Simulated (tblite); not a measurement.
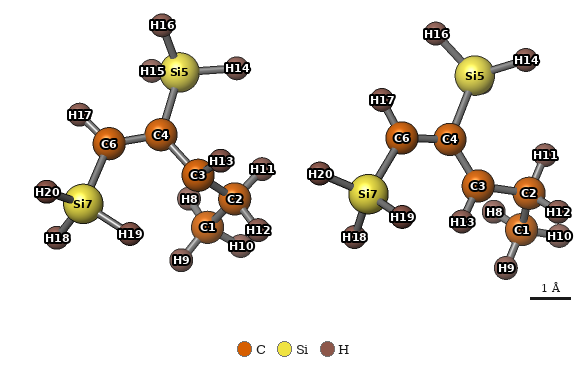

Two geometries of C5H13Si2 (multiplicity 2), drawn at one scale. One is the start of a relaxation, the other its converged end. A ball-and-stick model, seen at a tilt.

All numbers below come from tblite, GFN2-xTB geometry optimisation, gas phase. 

Which of the two is the end point?

Answer. The right one is the relaxed one. Over 167 geometry steps the energy falls by 27.2 kcal/mol. H13 moves most after the best rigid fit: 2.26 Å. By element the largest moves are H 2.26 Å, C 0.73 Å, Si 0.62 Å. Among the contacts that change: C3–C4 1.459 → 1.374 Å, C4–C6 1.335 → 1.394 Å, C4–Si5 1.844 → 1.899 Å, C1–H8 1.137 → 1.088 Å. Bond angles that change, for instance: C2–C3–C4 117.0° → 126.3°, C4–C3–H13 110.4° → 118.5°, C2–C1–H9 116.9° → 110.5°. Among other motions, groups turn about C4–Si5 by about 65°, C6–Si7 by about 50°.

The GFN2-xTB geometry optimisation behind this (20 atoms in its input) took 1.1 s of wall time on one thread of Arm Neoverse V2, with a peak memory of 0.18 GiB. The host was shared with other jobs, which can slow a run.
